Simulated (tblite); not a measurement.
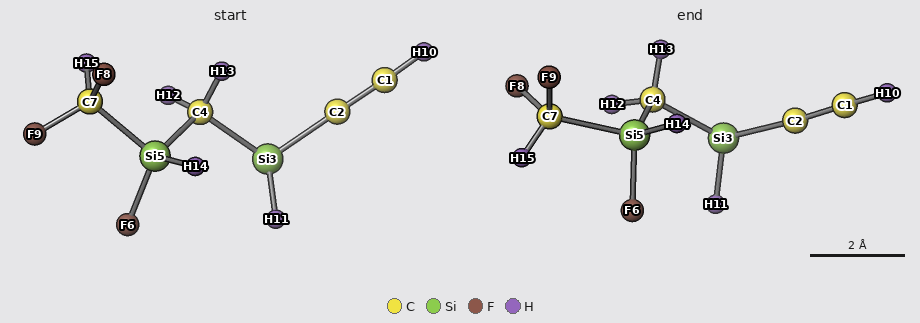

The structure of C$_{4}$H$_{6}$F$_{3}$Si$_{2}$ (multiplicity 2) before (left) and after (right) a relaxation, at one scale.

A ball-and-stick model, seen at a tilt.

Computed with GFN2-xTB geometry optimisation, gas phase (tblite). 

Summarise the run.

Over 196 geometry steps the energy falls by 51.9 kJ/mol. The largest move after the best rigid fit is that of H15, 2.39 Å. By element the largest moves are H 2.39 Å, F 2.31 Å, C 0.84 Å, Si 0.64 Å. Some distances before and after: Si5–F6 1.680 → 1.620 Å, Si5–C7 1.883 → 1.936 Å, C4–H13 1.131 → 1.090 Å, Si3–C4 1.875 → 1.911 Å. Among the angles between lasting bonds that change: F6–Si5–C7 112.1° → 102.0°, C4–Si5–H14 109.4° → 119.2°, F8–C7–F9 113.9° → 105.7°. Groups turn about Si5–C7 by about 120°, Si3–C4 by about 65°.

Run time: the GFN2-xTB geometry optimisation behind this (15 atoms in its input) took 2 s of wall time on one thread of Arm Neoverse V1, with a peak memory of 0.18 GiB. The host was shared, so the time is rough.
